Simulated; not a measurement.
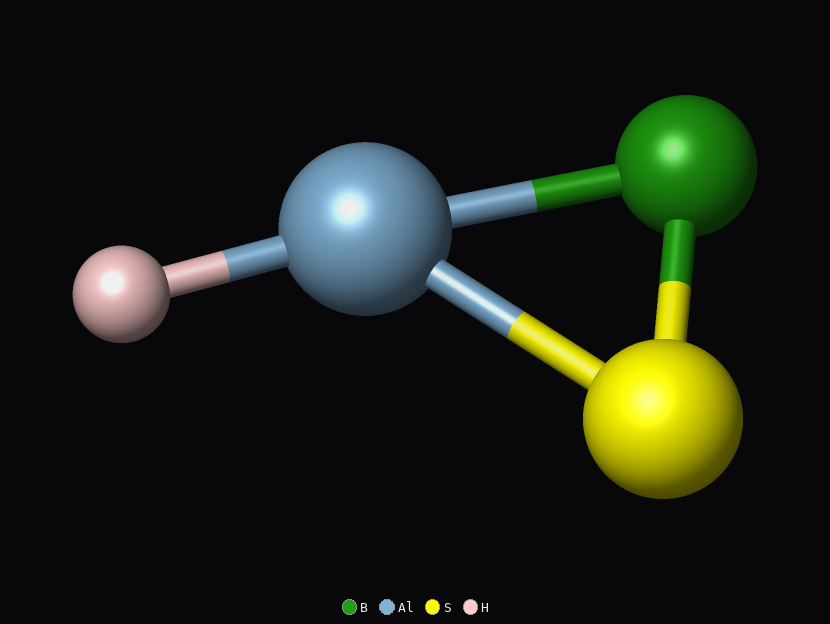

Charge 0, doublet. The geometry was computed by an optimisation with PBE0-D4/def2-TZVP. No frequency run is at hand to confirm it as a minimum. Properties computed with UHF-CCSD(T), frozen core/def2-TZVPP.

> Estimate the ⟨S²⟩ of the determinant.

0.773.

> Give the T1 diagnostic at this level.

0.024.

Time and hardware: the CCSD(T)/def2-TZVPP run behind this (4 atoms in its input) needed 18 s of wall time on 2 threads of Arm Neoverse V1. The host was shared with other jobs. The program was a development build.
